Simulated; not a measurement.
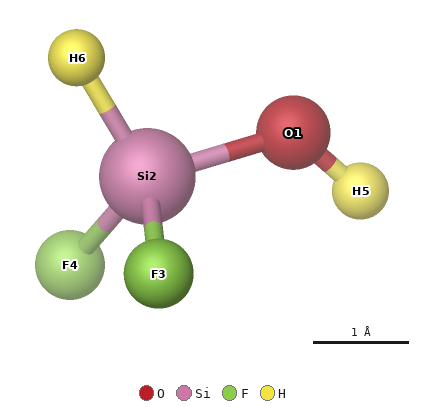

Figure 1. The input geometry (ball-and-stick view, seen at a tilt; atoms are numbered from 1 in the order of the input).

## Molecular dynamics, with input and output: SiH₂OF₂ (part 1 of 4)

- system: SiH₂OF₂, SMILES O[SiH](F)F
- method: RKS PBE-D4/6-31G

It belongs to a series of runs on one base structure; here: dynamics from the start. Figures and captions count atoms from 1; the log counts them from 0 in places.

Input file
```yaml
crystal:
  periodic: [false, false, false]
  atoms:
    - { symbol: O, position_ang: [0.022497, 1.182688, -0.587792] }
    - { symbol: Si, position_ang: [0.135396, -0.251177, 0.314206] }
    - { symbol: F, position_ang: [0.771373, -1.513621, -0.621522] }
    - { symbol: F, position_ang: [-1.399049, -0.808485, 0.771048] }
    - { symbol: H, position_ang: [-0.47839, 1.288282, -1.422031] }
    - { symbol: H, position_ang: [0.990273, 0.038313, 1.499991] }
basis:
  gaussian: { orbitals: "6-31G" }
hamiltonian:
  xc: pbe
  dispersion: d4
md:
  timestep: 0.5
  n_steps: 400
  ensemble: nvt_langevin
  temperature: 1000.0
  initial_velocities: maxwell_boltzmann
  seed: 948564
  friction: 0.005
```

Hardware: 1 thread of Arm Neoverse V2, 24 GiB of memory available, shared host.

Command:
```bash
dft run input.yaml --threads 1 --pin off --max-ram 2048MiB --backend cpu --events-out ev --progress --plain --runs-dir out
```

Log
```
Engine: dft, aarch64-unknown-linux-gnu
Functional definition: PBE
  parameter kappa = 0.804
  parameter beta = 0.06672455060314922
  exchange = pbe_x(kappa = kappa, mu = beta*pi^2/3)
  correlation = pbe_c(beta = beta)
493 factors; integrals over basis functions are off by at most 1.3e-4 eV
mean field evaluation 1: about -15372.2175 eV, gradient 6.6e1 eV
mean field evaluation 2: about -15340.6782 eV, gradient 1.4e2 eV
mean field evaluation 4: about -15379.5921 eV, gradient 1.1e1 eV
mean field evaluation 8: about -15379.7703 eV, gradient 4.3e-2 eV
mean field -15379.77031539 eV, -565.1961343078 hartree, gradient 4.0e-6 eV, S^2 0.000000; 0 other end points of the search recorded, 0 dependent functions left out
the calculation of the forces begins
reference -15379.77034893 eV, -565.1961355404 hartree; 21, 21 occupied and 23, 23 virtual orbitals, 493 factors
md step     0: t =     0.00 fs  T =   833.3 K  F+E_penalty+E_count = -15379.85884509 eV  E_kin = 0.646300 eV  (23 SCF iters)
these checks for a lower state are left out or cut short: starts, cluster_reference, orbital_swaps, neighbouring_geometries, increment
493 factors; integrals over basis functions are off by at most 1.3e-4 eV
mean field evaluation 16: about -15379.7692 eV, gradient 8.1e-1 eV
mean field -15379.76601659 eV, -565.1959763299 hartree, gradient 1.9e-5 eV, S^2 0.000000; 0 other end points of the search recorded, 0 dependent functions left out
the calculation of the forces begins
reference -15379.76605019 eV, -565.1959775646 hartree; 21, 21 occupied and 23, 23 virtual orbitals, 493 factors
md step     1: t =     0.50 fs  T =   845.0 K  F+E_penalty+E_count = -15379.85447429 eV  E_kin = 0.655345 eV  (27 SCF iters, 3 dispersion substeps)
[... from here on the SCF iterations and repeated set-up lines of each step are left out, up to the last step ...]
md step     2: t =     1.00 fs  T =   833.7 K  F+E_penalty+E_count = -15379.84147329 eV  E_kin = 0.646597 eV  (28 SCF iters, 3 dispersion substeps)
md step     3: t =     1.50 fs  T =   776.8 K  F+E_penalty+E_count = -15379.82172268 eV  E_kin = 0.602434 eV  (28 SCF iters, 3 dispersion substeps)
md step     4: t =     2.00 fs  T =   744.9 K  F+E_penalty+E_count = -15379.79761918 eV  E_kin = 0.577729 eV  (28 SCF iters, 3 dispersion substeps)
md step     5: t =     2.50 fs  T =   727.3 K  F+E_penalty+E_count = -15379.77100991 eV  E_kin = 0.564076 eV  (27 SCF iters, 3 dispersion substeps)
md step     6: t =     3.00 fs  T =   739.0 K  F+E_penalty+E_count = -15379.74310081 eV  E_kin = 0.573144 eV  (26 SCF iters, 3 dispersion substeps)
md step     7: t =     3.50 fs  T =   670.9 K  F+E_penalty+E_count = -15379.71516408 eV  E_kin = 0.520288 eV  (28 SCF iters, 3 dispersion substeps)
md step     8: t =     4.00 fs  T =   667.6 K  F+E_penalty+E_count = -15379.68655213 eV  E_kin = 0.517788 eV  (27 SCF iters, 3 dispersion substeps)
md step     9: t =     4.50 fs  T =   611.4 K  F+E_penalty+E_count = -15379.65650557 eV  E_kin = 0.474160 eV  (27 SCF iters, 3 dispersion substeps)
md step    10: t =     5.00 fs  T =   598.3 K  F+E_penalty+E_count = -15379.62628053 eV  E_kin = 0.463998 eV  (27 SCF iters, 3 dispersion substeps)
md step    11: t =     5.50 fs  T =   558.3 K  F+E_penalty+E_count = -15379.59545587 eV  E_kin = 0.433005 eV  (28 SCF iters, 3 dispersion substeps)
md step    12: t =     6.00 fs  T =   551.8 K  F+E_penalty+E_count = -15379.56526622 eV  E_kin = 0.427958 eV  (27 SCF iters, 3 dispersion substeps)
md step    13: t =     6.50 fs  T =   509.6 K  F+E_penalty+E_count = -15379.53576639 eV  E_kin = 0.395252 eV  (27 SCF iters, 3 dispersion substeps)
md step    14: t =     7.00 fs  T =   477.1 K  F+E_penalty+E_count = -15379.50626777 eV  E_kin = 0.370019 eV  (28 SCF iters, 3 dispersion substeps)
md step    15: t =     7.50 fs  T =   448.2 K  F+E_penalty+E_count = -15379.47725414 eV  E_kin = 0.347582 eV  (23 SCF iters, 3 dispersion substeps)
md step    16: t =     8.00 fs  T =   407.2 K  F+E_penalty+E_count = -15379.44917458 eV  E_kin = 0.315789 eV  (24 SCF iters, 3 dispersion substeps)
md step    17: t =     8.50 fs  T =   387.4 K  F+E_penalty+E_count = -15379.42254750 eV  E_kin = 0.300466 eV  (25 SCF iters, 3 dispersion substeps)
md step    18: t =     9.00 fs  T =   358.6 K  F+E_penalty+E_count = -15379.39806196 eV  E_kin = 0.278096 eV  (23 SCF iters, 3 dispersion substeps)
md step    19: t =     9.50 fs  T =   292.2 K  F+E_penalty+E_count = -15379.37774006 eV  E_kin = 0.226630 eV  (24 SCF iters, 3 dispersion substeps)
md step    20: t =    10.00 fs  T =   265.7 K  F+E_penalty+E_count = -15379.36165103 eV  E_kin = 0.206080 eV  (23 SCF iters, 3 dispersion substeps)
md step    21: t =    10.50 fs  T =   266.0 K  F+E_penalty+E_count = -15379.35181257 eV  E_kin = 0.206306 eV  (22 SCF iters, 3 dispersion substeps)
md step    22: t =    11.00 fs  T =   277.1 K  F+E_penalty+E_count = -15379.35191910 eV  E_kin = 0.214878 eV  (22 SCF iters, 3 dispersion substeps)
md step    23: t =    11.50 fs  T =   275.1 K  F+E_penalty+E_count = -15379.35958398 eV  E_kin = 0.213364 eV  (22 SCF iters, 3 dispersion substeps)
md step    24: t =    12.00 fs  T =   271.1 K  F+E_penalty+E_count = -15379.37392751 eV  E_kin = 0.210239 eV  (21 SCF iters, 3 dispersion substeps)
md step    25: t =    12.50 fs  T =   301.0 K  F+E_penalty+E_count = -15379.39368065 eV  E_kin = 0.233472 eV  (22 SCF iters, 3 dispersion substeps)
md step    26: t =    13.00 fs  T =   302.5 K  F+E_penalty+E_count = -15379.41512685 eV  E_kin = 0.234630 eV  (23 SCF iters, 3 dispersion substeps)
md step    27: t =    13.50 fs  T =   330.6 K  F+E_penalty+E_count = -15379.43803988 eV  E_kin = 0.256378 eV  (23 SCF iters, 3 dispersion substeps)
md step    28: t =    14.00 fs  T =   376.9 K  F+E_penalty+E_count = -15379.46366662 eV  E_kin = 0.292279 eV  (23 SCF iters, 3 dispersion substeps)
md step    29: t =    14.50 fs  T =   427.2 K  F+E_penalty+E_count = -15379.49144618 eV  E_kin = 0.331353 eV  (28 SCF iters, 3 dispersion substeps)
md step    30: t =    15.00 fs  T =   493.9 K  F+E_penalty+E_count = -15379.52062301 eV  E_kin = 0.383055 eV  (28 SCF iters, 3 dispersion substeps)
md step    31: t =    15.50 fs  T =   547.5 K  F+E_penalty+E_count = -15379.55098687 eV  E_kin = 0.424616 eV  (28 SCF iters, 3 dispersion substeps)
md step    32: t =    16.00 fs  T =   560.8 K  F+E_penalty+E_count = -15379.58074492 eV  E_kin = 0.434948 eV  (27 SCF iters, 3 dispersion substeps)
md step    33: t =    16.50 fs  T =   608.8 K  F+E_penalty+E_count = -15379.60900360 eV  E_kin = 0.472154 eV  (28 SCF iters, 3 dispersion substeps)
md step    34: t =    17.00 fs  T =   665.0 K  F+E_penalty+E_count = -15379.63723477 eV  E_kin = 0.515729 eV  (28 SCF iters, 3 dispersion substeps)
md step    35: t =    17.50 fs  T =   720.2 K  F+E_penalty+E_count = -15379.66466322 eV  E_kin = 0.558521 eV  (28 SCF iters, 3 dispersion substeps)
md step    36: t =    18.00 fs  T =   770.9 K  F+E_penalty+E_count = -15379.68981069 eV  E_kin = 0.597887 eV  (27 SCF iters, 3 dispersion substeps)
md step    37: t =    18.50 fs  T =   802.6 K  F+E_penalty+E_count = -15379.71356895 eV  E_kin = 0.622438 eV  (27 SCF iters, 3 dispersion substeps)
md step    38: t =    19.00 fs  T =   849.5 K  F+E_penalty+E_count = -15379.73620228 eV  E_kin = 0.658835 eV  (25 SCF iters, 3 dispersion substeps)
md step    39: t =    19.50 fs  T =   896.6 K  F+E_penalty+E_count = -15379.75669947 eV  E_kin = 0.695343 eV  (28 SCF iters, 3 dispersion substeps)
md step    40: t =    20.00 fs  T =   904.7 K  F+E_penalty+E_count = -15379.77305841 eV  E_kin = 0.701688 eV  (28 SCF iters, 3 dispersion substeps)
md step    41: t =    20.50 fs  T =   946.2 K  F+E_penalty+E_count = -15379.78377920 eV  E_kin = 0.733856 eV  (28 SCF iters, 3 dispersion substeps)
md step    42: t =    21.00 fs  T =   920.4 K  F+E_penalty+E_count = -15379.78859116 eV  E_kin = 0.713825 eV  (28 SCF iters, 3 dispersion substeps)
md step    43: t =    21.50 fs  T =   949.7 K  F+E_penalty+E_count = -15379.78650608 eV  E_kin = 0.736557 eV  (27 SCF iters, 3 dispersion substeps)
md step    44: t =    22.00 fs  T =   960.1 K  F+E_penalty+E_count = -15379.77604391 eV  E_kin = 0.744617 eV  (28 SCF iters, 3 dispersion substeps)
md step    45: t =    22.50 fs  T =   983.7 K  F+E_penalty+E_count = -15379.75636466 eV  E_kin = 0.762885 eV  (27 SCF iters, 3 dispersion substeps)
md step    46: t =    23.00 fs  T =   892.4 K  F+E_penalty+E_count = -15379.72870650 eV  E_kin = 0.692128 eV  (28 SCF iters, 3 dispersion substeps)
md step    47: t =    23.50 fs  T =   844.6 K  F+E_penalty+E_count = -15379.69633171 eV  E_kin = 0.655071 eV  (28 SCF iters, 3 dispersion substeps)
md step    48: t =    24.00 fs  T =   813.3 K  F+E_penalty+E_count = -15379.66128641 eV  E_kin = 0.630771 eV  (28 SCF iters, 3 dispersion substeps)
md step    49: t =    24.50 fs  T =   709.1 K  F+E_penalty+E_count = -15379.62606843 eV  E_kin = 0.549966 eV  (28 SCF iters, 3 dispersion substeps)
md step    50: t =    25.00 fs  T =   633.3 K  F+E_penalty+E_count = -15379.59253074 eV  E_kin = 0.491178 eV  (27 SCF iters, 3 dispersion substeps)
md step    51: t =    25.50 fs  T =   602.7 K  F+E_penalty+E_count = -15379.56112169 eV  E_kin = 0.467449 eV  (28 SCF iters, 3 dispersion substeps)
md step    52: t =    26.00 fs  T =   587.1 K  F+E_penalty+E_count = -15379.53018157 eV  E_kin = 0.455363 eV  (28 SCF iters, 3 dispersion substeps)
md step    53: t =    26.50 fs  T =   575.3 K  F+E_penalty+E_count = -15379.49869296 eV  E_kin = 0.446158 eV  (27 SCF iters, 3 dispersion substeps)
md step    54: t =    27.00 fs  T =   572.8 K  F+E_penalty+E_count = -15379.46883464 eV  E_kin = 0.444257 eV  (23 SCF iters, 3 dispersion substeps)
md step    55: t =    27.50 fs  T =   553.9 K  F+E_penalty+E_count = -15379.44271793 eV  E_kin = 0.429551 eV  (23 SCF iters, 3 dispersion substeps)
md step    56: t =    28.00 fs  T =   555.7 K  F+E_penalty+E_count = -15379.42139979 eV  E_kin = 0.431001 eV  (22 SCF iters, 3 dispersion substeps)
md step    57: t =    28.50 fs  T =   535.2 K  F+E_penalty+E_count = -15379.40417029 eV  E_kin = 0.415109 eV  (25 SCF iters, 3 dispersion substeps)
md step    58: t =    29.00 fs  T =   535.2 K  F+E_penalty+E_count = -15379.38988081 eV  E_kin = 0.415075 eV  (23 SCF iters, 3 dispersion substeps)
md step    59: t =    29.50 fs  T =   539.2 K  F+E_penalty+E_count = -15379.37754387 eV  E_kin = 0.418176 eV  (23 SCF iters, 3 dispersion substeps)
md step    60: t =    30.00 fs  T =   484.5 K  F+E_penalty+E_count = -15379.36482130 eV  E_kin = 0.375737 eV  (29 SCF iters, 3 dispersion substeps)
md step    61: t =    30.50 fs  T =   457.8 K  F+E_penalty+E_count = -15379.35115552 eV  E_kin = 0.355048 eV  (28 SCF iters, 3 dispersion substeps)
md step    62: t =    31.00 fs  T =   484.4 K  F+E_penalty+E_count = -15379.33609023 eV  E_kin = 0.375665 eV  (29 SCF iters, 3 dispersion substeps)
md step    63: t =    31.50 fs  T =   474.8 K  F+E_penalty+E_count = -15379.31896618 eV  E_kin = 0.368259 eV  (28 SCF iters, 3 dispersion substeps)
md step    64: t =    32.00 fs  T =   459.6 K  F+E_penalty+E_count = -15379.30435478 eV  E_kin = 0.356429 eV  (22 SCF iters, 3 dispersion substeps)
md step    65: t =    32.50 fs  T =   472.3 K  F+E_penalty+E_count = -15379.29927471 eV  E_kin = 0.366272 eV  (22 SCF iters, 3 dispersion substeps)
md step    66: t =    33.00 fs  T =   497.2 K  F+E_penalty+E_count = -15379.30789294 eV  E_kin = 0.385647 eV  (23 SCF iters, 3 dispersion substeps)
md step    67: t =    33.50 fs  T =   534.5 K  F+E_penalty+E_count = -15379.33025643 eV  E_kin = 0.414502 eV  (22 SCF iters, 3 dispersion substeps)
md step    68: t =    34.00 fs  T =   602.8 K  F+E_penalty+E_count = -15379.36525329 eV  E_kin = 0.467484 eV  (26 SCF iters, 3 dispersion substeps)
md step    69: t =    34.50 fs  T =   628.1 K  F+E_penalty+E_count = -15379.40945003 eV  E_kin = 0.487099 eV  (28 SCF iters, 3 dispersion substeps)
md step    70: t =    35.00 fs  T =   625.0 K  F+E_penalty+E_count = -15379.45724120 eV  E_kin = 0.484746 eV  (28 SCF iters, 3 dispersion substeps)
md step    71: t =    35.50 fs  T =   739.2 K  F+E_penalty+E_count = -15379.50681158 eV  E_kin = 0.573281 eV  (27 SCF iters, 3 dispersion substeps)
md step    72: t =    36.00 fs  T =   791.3 K  F+E_penalty+E_count = -15379.55643696 eV  E_kin = 0.613694 eV  (28 SCF iters, 3 dispersion substeps)
md step    73: t =    36.50 fs  T =   864.2 K  F+E_penalty+E_count = -15379.60244522 eV  E_kin = 0.670250 eV  (28 SCF iters, 3 dispersion substeps)
md step    74: t =    37.00 fs  T =   934.4 K  F+E_penalty+E_count = -15379.64432483 eV  E_kin = 0.724686 eV  (27 SCF iters, 3 dispersion substeps)
md step    75: t =    37.50 fs  T =   951.2 K  F+E_penalty+E_count = -15379.67945506 eV  E_kin = 0.737680 eV  (28 SCF iters, 3 dispersion substeps)
md step    76: t =    38.00 fs  T =   962.8 K  F+E_penalty+E_count = -15379.70583640 eV  E_kin = 0.746700 eV  (28 SCF iters, 3 dispersion substeps)
md step    77: t =    38.50 fs  T =   996.9 K  F+E_penalty+E_count = -15379.72488781 eV  E_kin = 0.773192 eV  (25 SCF iters, 3 dispersion substeps)
md step    78: t =    39.00 fs  T =  1080.3 K  F+E_penalty+E_count = -15379.73722282 eV  E_kin = 0.837853 eV  (26 SCF iters, 3 dispersion substeps)
md step    79: t =    39.50 fs  T =  1086.7 K  F+E_penalty+E_count = -15379.74215940 eV  E_kin = 0.842769 eV  (28 SCF iters, 3 dispersion substeps)
md step    80: t =    40.00 fs  T =  1065.6 K  F+E_penalty+E_count = -15379.74085452 eV  E_kin = 0.826427 eV  (28 SCF iters, 3 dispersion substeps)
md step    81: t =    40.50 fs  T =  1019.8 K  F+E_penalty+E_count = -15379.73579105 eV  E_kin = 0.790940 eV  (28 SCF iters, 3 dispersion substeps)
md step    82: t =    41.00 fs  T =   991.2 K  F+E_penalty+E_count = -15379.72860848 eV  E_kin = 0.768752 eV  (26 SCF iters, 3 dispersion substeps)
md step    83: t =    41.50 fs  T =   966.7 K  F+E_penalty+E_count = -15379.72079284 eV  E_kin = 0.749706 eV  (27 SCF iters, 3 dispersion substeps)
md step    84: t =    42.00 fs  T =  1010.8 K  F+E_penalty+E_count = -15379.71471425 eV  E_kin = 0.783913 eV  (27 SCF iters, 3 dispersion substeps)
md step    85: t =    42.50 fs  T =   917.4 K  F+E_penalty+E_count = -15379.70960117 eV  E_kin = 0.711466 eV  (27 SCF iters, 3 dispersion substeps)
md step    86: t =    43.00 fs  T =   906.2 K  F+E_penalty+E_count = -15379.70535239 eV  E_kin = 0.702783 eV  (27 SCF iters, 3 dispersion substeps)
md step    87: t =    43.50 fs  T =   922.4 K  F+E_penalty+E_count = -15379.70069230 eV  E_kin = 0.715360 eV  (28 SCF iters, 3 dispersion substeps)
md step    88: t =    44.00 fs  T =   917.1 K  F+E_penalty+E_count = -15379.69328233 eV  E_kin = 0.711283 eV  (28 SCF iters, 3 dispersion substeps)
md step    89: t =    44.50 fs  T =   860.3 K  F+E_penalty+E_count = -15379.68149205 eV  E_kin = 0.667185 eV  (27 SCF iters, 3 dispersion substeps)
md step    90: t =    45.00 fs  T =   841.6 K  F+E_penalty+E_count = -15379.66471029 eV  E_kin = 0.652696 eV  (27 SCF iters, 3 dispersion substeps)
md step    91: t =    45.50 fs  T =   862.2 K  F+E_penalty+E_count = -15379.64322227 eV  E_kin = 0.668688 eV  (27 SCF iters, 3 dispersion substeps)
md step    92: t =    46.00 fs  T =   862.5 K  F+E_penalty+E_count = -15379.61779874 eV  E_kin = 0.668948 eV  (28 SCF iters, 3 dispersion substeps)
md step    93: t =    46.50 fs  T =   821.1 K  F+E_penalty+E_count = -15379.58710113 eV  E_kin = 0.636808 eV  (27 SCF iters, 3 dispersion substeps)
md step    94: t =    47.00 fs  T =   788.7 K  F+E_penalty+E_count = -15379.54967096 eV  E_kin = 0.611684 eV  (27 SCF iters, 3 dispersion substeps)
md step    95: t =    47.50 fs  T =   753.5 K  F+E_penalty+E_count = -15379.50701241 eV  E_kin = 0.584354 eV  (26 SCF iters, 3 dispersion substeps)
md step    96: t =    48.00 fs  T =   649.4 K  F+E_penalty+E_count = -15379.46275202 eV  E_kin = 0.503673 eV  (24 SCF iters, 3 dispersion substeps)
md step    97: t =    48.50 fs  T =   601.1 K  F+E_penalty+E_count = -15379.42249741 eV  E_kin = 0.466193 eV  (27 SCF iters, 3 dispersion substeps)
md step    98: t =    49.00 fs  T =   548.5 K  F+E_penalty+E_count = -15379.39099159 eV  E_kin = 0.425372 eV  (22 SCF iters, 3 dispersion substeps)
md step    99: t =    49.50 fs  T =   513.2 K  F+E_penalty+E_count = -15379.37023603 eV  E_kin = 0.398032 eV  (23 SCF iters, 3 dispersion substeps)
md step   100: t =    50.00 fs  T =   517.6 K  F+E_penalty+E_count = -15379.35931335 eV  E_kin = 0.401437 eV  (23 SCF iters, 3 dispersion substeps)
md step   101: t =    50.50 fs  T =   505.1 K  F+E_penalty+E_count = -15379.35682558 eV  E_kin = 0.391713 eV  (28 SCF iters, 3 dispersion substeps)
```

The PBE-D4/6-31G dynamics run behind this (6 atoms in its input) took 7.9 min of wall time on one thread of Arm Neoverse V2. The machine was shared, and the program was a development build.
